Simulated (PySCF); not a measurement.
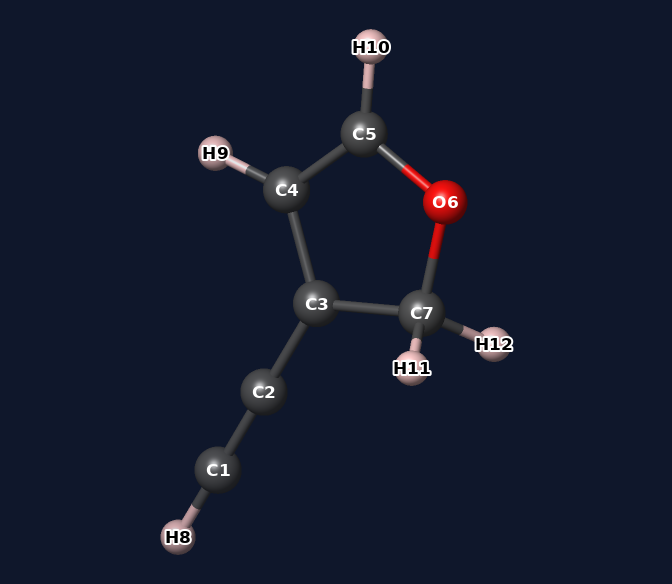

The species is neutral and a spin doublet. The geometry was computed by an optimisation with GFN2-xTB. No frequency run is at hand to confirm it as a minimum. Computed with UKS B3LYP, pcH-1 on C H O, non-relativistic (PySCF 2.14.0). Fermi-contact and spin-dipolar terms alone, no spin-orbit part.

> Which nucleus has the largest dipolar (anisotropic) hyperfine coupling?

13C at C3: principal values −44.3, −43.2, 87.5 MHz.

List the isotropic and dipolar parts for the nuclei with the largest dipolar parts, one of each equivalent set.

```tsv
atom	isotope	a_iso (MHz)	dipolar part (MHz)
C3	13C	48.4	−44.3, −43.2, 87.5
C5	13C	34.5	−35.1, −33.4, 68.5
C1	13C	27.8	−27.7, −20.6, 48.3
O6	17O	−14.2	−42.0, 19.9, 22.0
C4	13C	−35.3	−19.3, 9.0, 10.2
H10	1H	−30.4	−17.0, −0.8, 17.8
C2	13C	−45.6	−14.6, −0.5, 15.1
H8	1H	−26.4	−12.6, −0.8, 13.4
```

The PySCF run behind this (12 atoms in its input) took 38 s of wall time on one thread of Arm Neoverse V1, with a peak memory of 0.86 GiB. The host was shared, so the time is rough.
